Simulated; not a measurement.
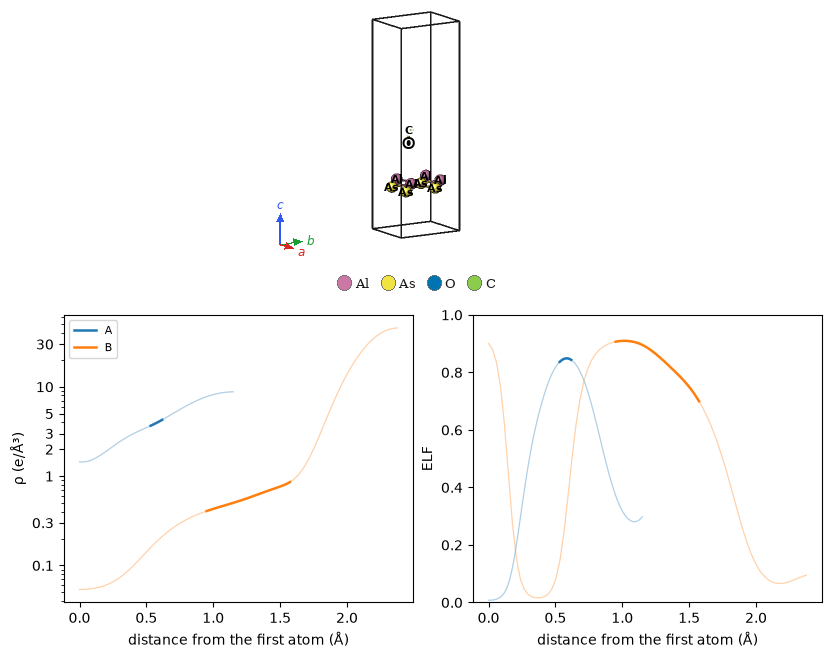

*Al$_{4}$As$_{4}$CO (slab). Valence pseudo-density and ELF along straight lines between neighbouring atoms. Thin, pale parts lie inside the atomic spheres. The structure is drawn too.*

A point of a scan over the structure, not its minimum; not relaxed (largest force 1.6 eV/Å); PAW files of the earlier set (soft_1).

Method: DFT PBE+D3(BJ), scalar-relativistic, plane waves, PAW.

Core electrons are frozen (PAW), and the valence fields are smoothed inside the atomic spheres.

```
CELL_PARAMETERS angstrom
8.07633 0.00000 0.00000
-4.03816 6.99430 0.00000
0.00000 0.00000 19.20864
ATOMIC_POSITIONS crystal
Al 0.16667 0.33333 0.23212
Al 0.16667 0.83333 0.23212
Al 0.66667 0.33333 0.23212
Al 0.66667 0.83333 0.23212
As 0.33333 0.16667 0.20824
As 0.33333 0.66667 0.20824
As 0.83333 0.16667 0.20824
As 0.83333 0.66667 0.20824
O 0.25000 0.50000 0.40391
C 0.25000 0.50000 0.46378
```

**Which curve belongs to which contact (Al–As and C–O)? The first atom named is at distance zero.**

Curve A: C–O (1.15 Å): ρ at the midpoint is about 3.9 e/Å³; the ELF peaks at about 0.85 between the atoms (inside overlapping PAW spheres, so only a guide): a short, multiple covalent bond. Curve B: Al–As (2.38 Å): ρ is about 0.52 e/Å³ halfway; the ELF peaks at about 0.90 between the atoms, as expected for localised, covalent bonding.

Cost: a run of the PBE+D3(BJ) single point behind this (10 atoms in its input) took 87 s (wall time) on one thread of AMD EPYC 7R43 (Zen 3), with a peak memory of 1.2 GiB. Launch command: `dft run input.yaml --threads 1 --pin off --max-ram 3072MiB --backend cpu --events-out ev --progress --plain --runs-dir out`. The host was shared, so the time is rough. The program was a development build.
